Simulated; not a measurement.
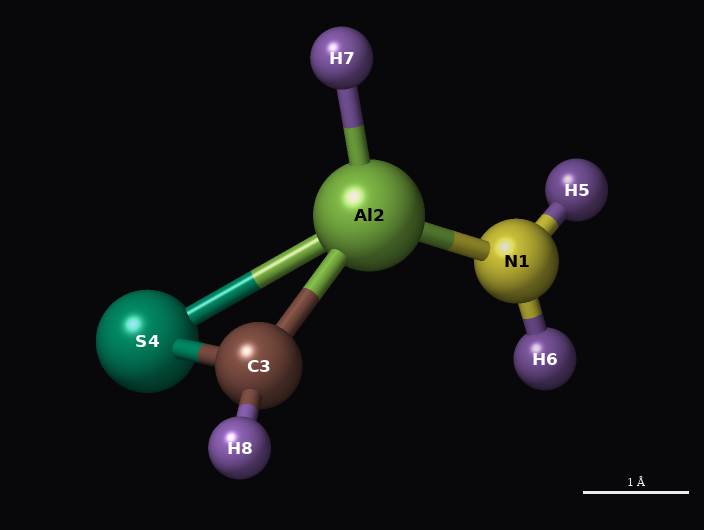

Orthographic view with a scale bar. The computed structure is the end point of a PBE0-D4/def2-TZVP optimisation. No frequency run is at hand to confirm it as a minimum.

Reconstruct the coordinates (Å) as seen: x to the right, y up, z towards the viewer, origin at the mean of the atomic positions.

```xyz
8
CH4AlNS
N    1.35   0.18  -0.82
Al  -0.05   0.61   0.17
C   -1.10  -0.82   0.97
S   -2.16  -0.59  -0.25
H    1.93   0.86  -1.29
H    1.63  -0.75  -1.08
H   -0.31   2.11   0.58
H   -1.28  -1.60   1.71
```

Run time: the PBE0-D4/def2-TZVP run behind this (8 atoms in its input) took 33 s (wall time) on 2 threads of Arm Neoverse V2. The host was shared, so the time is rough. The program was a development build.
